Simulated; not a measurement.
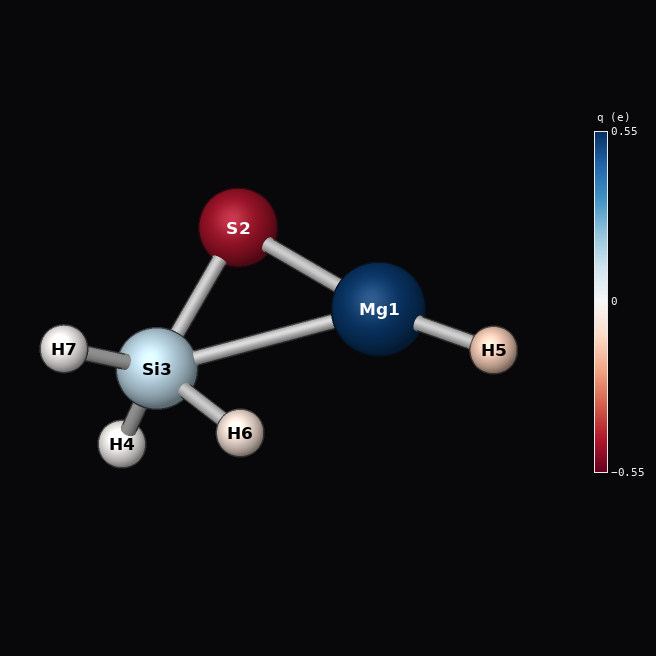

Atoms are coloured by their Mulliken charges. The computed structure is the end point of a PBE0-D4/def2-TZVP optimisation. No frequency run is at hand to confirm it as a minimum. Method: RKS PBE0-D4/def2-TZVP.

Give the Mulliken charges atom by atom.

| atom | value (e) |
| --- | --- |
| Mg1 | 0.54 |
| S2 | −0.46 |
| Si3 | 0.14 |
| H4 | −0.01 |
| H5 | −0.13 |
| H6 | −0.06 |
| H7 | −0.01 |

Mulliken values depend strongly on the basis set and can even reverse the polarity of a bond.

Timing: the PBE0-D4/def2-TZVP run behind this (7 atoms in its input) needed 9.5 s (wall time) on 2 threads of Intel Xeon 6975P-C. The host was shared with other jobs. The program was a development build.
